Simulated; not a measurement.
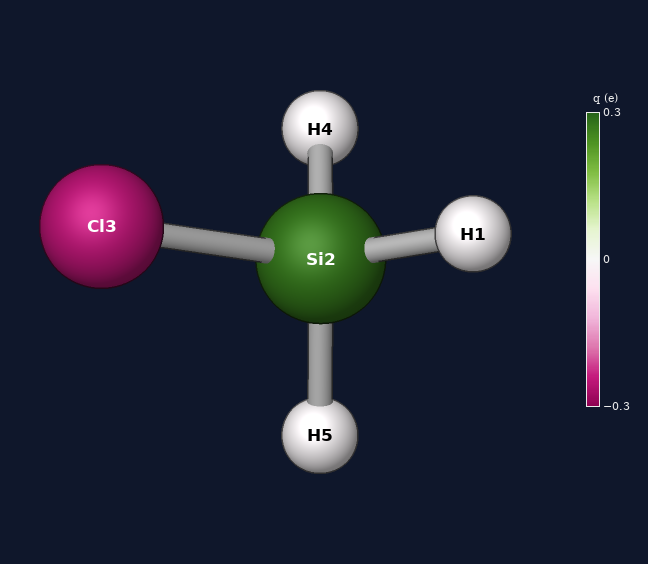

Atoms are coloured by their Mulliken charges. Computed geometry: PBE0-D4/def2-TZVP optimisation. Method: RKS PBE0-D4/def2-TZVP.

Give the Mulliken charges atom by atom.

```json
{"atom": "H1", "value (e)": "−0.01"}
{"atom": "Si2", "value (e)": "0.28"}
{"atom": "Cl3", "value (e)": "−0.25"}
{"atom": "H4", "value (e)": "−0.01"}
{"atom": "H5", "value (e)": "−0.01"}
```

Mulliken values depend strongly on the basis set and can even reverse the polarity of a bond.

Timing: the PBE0-D4/def2-TZVP vibrational analysis behind this (5 atoms in its input) needed 11 s of wall time on 4 threads of Arm Neoverse N1. The host was shared with other jobs. The program was a development build.
